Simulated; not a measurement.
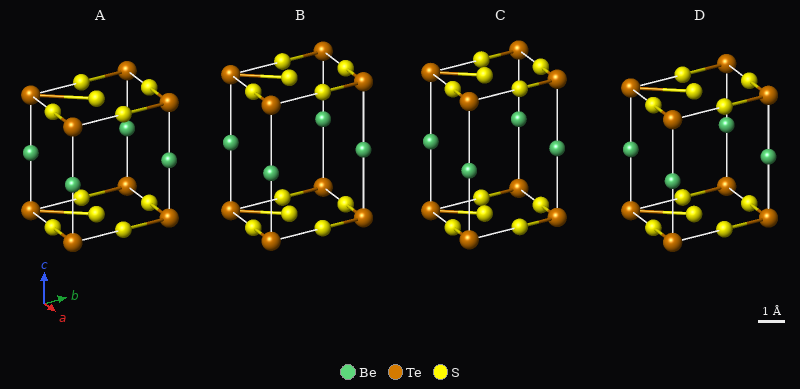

4 geometries from one relaxation of solid BeTeS$_{3}$ (a generated structure, set up in P-62m) (coarse preliminary run), in shuffled order. The picture is a ball-and-stick view of the cell of the calculation, seen slightly off an axis.

Level of theory: DFT PBE, scalar-relativistic, plane waves, PAW. (plane-wave cutoff 420 eV; k-point mesh 6 × 6 × 4; occupations gaussian; smearing width 0.1 eV; no spin polarisation; cell and atoms relaxed; force threshold 0.04 eV/Å; at most 70 steps)

> Put them in the order of the run, from the start to the converged end.

C, B, D, A. They are steps 0, 1, 3, 6, at +695 meV per atom, +244 meV per atom, +28.9 meV per atom relative to the last. The largest moves relative to the cell, 0.27 Å, are those of S atoms. Be and Te stay in place. The drawn cell changes as follows: a = b 5.092 → 5.574 Å (+9.5 %), c 5.588 → 4.671 Å (−16.4 %); the volume changes by +0.1 %. Some distances before and after: S–Te 2.169 → 2.647 Å, Be–Te 2.794 → 2.335 Å. The space group stays P-62m (No. 189). Over 5 accepted moves (6 points after the start) the energy falls by 695 meV per atom. Largest force component: 3.9 eV/Å at the start, 0.023 eV/Å at the end. Pressure: 19.16 GPa at the start and −0.18 GPa at the end. At 1 point the geometry stayed and the basis and grid were re-selected for the new cell (energy shift of 0.4 meV per atom at most each time). Cost: 49 s on 1 thread of Arm Neoverse V1, on a shared host, peak memory 0.36 GiB.
